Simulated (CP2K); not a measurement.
**Si2H2Cl2F2 (SMILES F[SiH](Cl)[SiH](F)Cl) at GFN1-xTB**

Aim: the energy change on altering one bond length of Si2H2Cl2F2 at GFN1-xTB, from 2 runs. 

Program for the calculation: CP2K 2026.2.

2 further runs of the same task are left out: 2 set aside as unsound or not needed.

**1. The molecule**

Si2H2Cl2F2 has 8 atoms, charge 0, and is taken as a singlet. SMILES: `F[SiH](Cl)[SiH](F)Cl`. Geometry: a rough force-field guess. This is one conformer, not always the lowest.

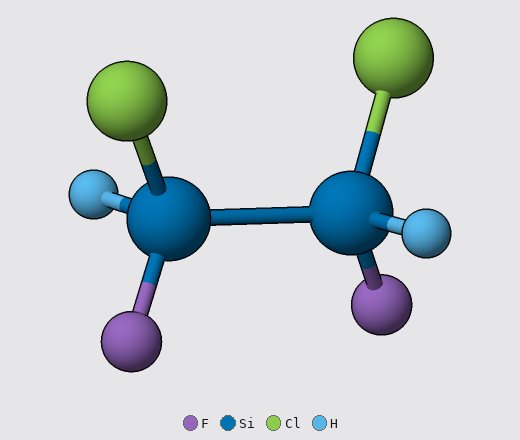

The structure, seen from a chosen angle (fluorine purple, silicon blue, chlorine green, hydrogen blue).

**2. A single-point energy at GFN1-xTB**

Contents of job.inp:

```
&global
  project_name job
  run_type ENERGY
  print_level MEDIUM
&end global
&force_eval
  method QUICKSTEP
  &dft
    charge 0
    multiplicity 1
    ! Quickstep
    &qs
      method XTB
      eps_default 1.0E-10
      &xtb
        gfn_type 1
        check_atomic_charges F
      &end xtb
    &end qs
    ! cluster boundary conditions
    &poisson
      periodic NONE
      poisson_solver ANALYTIC
    &end poisson
    ! self-consistent field
    &scf
      scf_guess ATOMIC
      eps_scf 1.0E-06
      max_scf 50
      &ot ON
        minimizer DIIS
        preconditioner FULL_ALL
      &end ot
      &outer_scf
        eps_scf 1.0E-06
        max_scf 5
      &end outer_scf
    &end scf
    &print
      &moments
        periodic F
        reference COM
        max_moment 1
      &end moments
      &mo_cubes
        nlumo 5
        nhomo -1
        write_cube F
      &end mo_cubes
      &hirshfeld OFF
      &end hirshfeld
    &end print
  &end dft
  ! structure
  &subsys
    ! box in angstrom
    &cell
      abc [angstrom] 13.8 14.8 14.9
      periodic NONE
    &end cell
    &coord
      SCALED T
      F    0.48101812   0.50346622   0.33561074
      Si   0.53151812   0.52543243   0.42825503
      Cl   0.52393116   0.66240541   0.45126846
      Si   0.46813406   0.44586486   0.54455705
      F    0.46906884   0.33759459   0.52663758
      Cl   0.53077174   0.47350676   0.66438926
      H    0.63820652   0.50322973   0.41693289
      H    0.36179348   0.47069595   0.55762416
    &end coord
  &end subsys
&end force_eval
```

Command:

```
$ OMP_NUM_THREADS=1 cp2k.psmp job.inp > job.out
```

The program printed:

```text
CP2K| version string:                                       CP2K version 2026.2
[...]
 GLOBAL| Method name                                                        CP2K
[...]
 GLOBAL| Run type                                                         ENERGY
[...]
                             - Atoms:                                          8
[...]
                             - Spherical basis functions:                     48
[...]
 Number of electrons:                                                         38
[...]
     1 OT DIIS     0.15E+00    0.0     0.05400658       -23.7978951257 -2.38E+01
[...]
    11 OT DIIS     0.15E+00    0.0     0.00000062       -23.8844244040 -1.97E-10
  *** SCF run converged in    11 steps ***
[...]
 TB_DIPOLE| Moment [Debye]          0.45259798       0.96803045       0.82594270
 TB_DIPOLE| Derivative [a.u.]       0.00000000       0.00000000       0.00000000
[...]
 ENERGY| Total FORCE_EVAL ( QS ) energy [hartree]            -23.884424404013881
[...]
```

Wall time 0.49 s (1 thread of Arm Neoverse V1, shared host).

**3. The distorted shape, same level**

Contents of molecule.inp:

```
&GLOBAL
  PROJECT_NAME molecule
  RUN_TYPE ENERGY
  PRINT_LEVEL MEDIUM
&END GLOBAL
&FORCE_EVAL
  METHOD Quickstep
  &DFT
    CHARGE 0
    MULTIPLICITY 1
    &QS
      METHOD XTB
      EPS_DEFAULT 1.0E-10
      &XTB
        GFN_TYPE 1
        CHECK_ATOMIC_CHARGES F
      &END XTB
    &END QS
    &POISSON
      PERIODIC NONE
      POISSON_SOLVER ANALYTIC
    &END POISSON
    &SCF
      SCF_GUESS ATOMIC
      EPS_SCF 1.0E-06
      MAX_SCF 50
      &OT ON
        MINIMIZER DIIS
        PRECONDITIONER FULL_ALL
      &END OT
      &OUTER_SCF
        EPS_SCF 1.0E-06
        MAX_SCF 5
      &END OUTER_SCF
    &END SCF
    &PRINT
      &MOMENTS
        PERIODIC F
        REFERENCE COM
        MAX_MOMENT 1
      &END MOMENTS
      &MO_CUBES
        NLUMO 5
        NHOMO -1
        WRITE_CUBE F
      &END MO_CUBES
      &HIRSHFELD OFF
      &END HIRSHFELD
    &END PRINT
  &END DFT
  ! atoms, cell and kinds
  &SUBSYS
    ! box in angstrom
    &CELL
      ABC [angstrom] 14.7 14.8 14.9
      PERIODIC NONE
    &END CELL
    &COORD
      SCALED T
      F    0.45213282   0.50346622   0.33561074
      Si   0.49954099   0.52543243   0.42825503
      Cl   0.49241854   0.66240541   0.45126846
      Si   0.44003759   0.44586486   0.54455705
      F    0.44091514   0.33759459   0.52663758
      Cl   0.49884031   0.47350676   0.66438926
      H    0.65979235   0.48990791   0.41013946
      H    0.34020765   0.47069595   0.55762416
    &END COORD
  &END SUBSYS
&END FORCE_EVAL
```

Command:

```
$ OMP_NUM_THREADS=1 cp2k.psmp -i molecule.inp > molecule.out 2>&1
```

The program printed:

```text
CP2K| version string:                                       CP2K version 2026.2
[...]
 GLOBAL| Method name                                                        CP2K
[...]
 GLOBAL| Run type                                                         ENERGY
[...]
                             - Atoms:                                          8
[...]
                             - Spherical basis functions:                     48
[...]
 Number of electrons:                                                         38
[...]
     1 OT DIIS     0.15E+00    0.0     0.08101991       -23.6679789019 -2.37E+01
[...]
    16 OT DIIS     0.15E+00    0.0     0.00000070       -23.7998608106 -1.30E-10
  *** SCF run converged in    16 steps ***
[...]
 TB_DIPOLE| Moment [Debye]         -1.30947940       1.21501557       1.46792078
 TB_DIPOLE| Derivative [a.u.]       0.00000000       0.00000000       0.00000000
[...]
 ENERGY| Total FORCE_EVAL ( QS ) energy [hartree]            -23.799860810585926
[...]
```

Run time: 0.49 s. Hardware: 1 thread of Arm Neoverse V1, shared host.

**4. What came out**

At GFN1-xTB:

| quantity | value |
| --- | --- |
| first shape: total energy | -23.88442 Eh |
| first shape: dipole moment (from atomic charges alone) | 1.35 D |
| first shape: HOMO energy | -11.24 eV |
| first shape: dispersion energy | -9.88 kJ/mol |
| distorted shape: total energy | -23.79986 Eh |
| distorted shape: dipole moment (from atomic charges alone) | 2.31 D |
| distorted shape: HOMO energy | -10.60 eV |
| distorted shape: dispersion energy | -10.89 kJ/mol |
| energy change with the Si2–H7 bond stretched from 1.518 to 2.429 Å | 2.301 eV |

In words: One bond (distorted shape) is far stretched, which a spin-restricted single reference describes badly. With the Si2–H7 bond stretched from 1.518 to 2.429 Å the energy rises by 2.30 eV (53 kcal/mol). The first shape isn't relaxed at this level, so the change isn't measured from a minimum. A restricted reference can't describe the breaking bond well at this length. The dipole (first shape) comes from point charges on the atoms alone, without atomic dipoles, so it is partial. The dipole (distorted shape) comes from point charges on the atoms alone, without atomic dipoles, so it is partial.
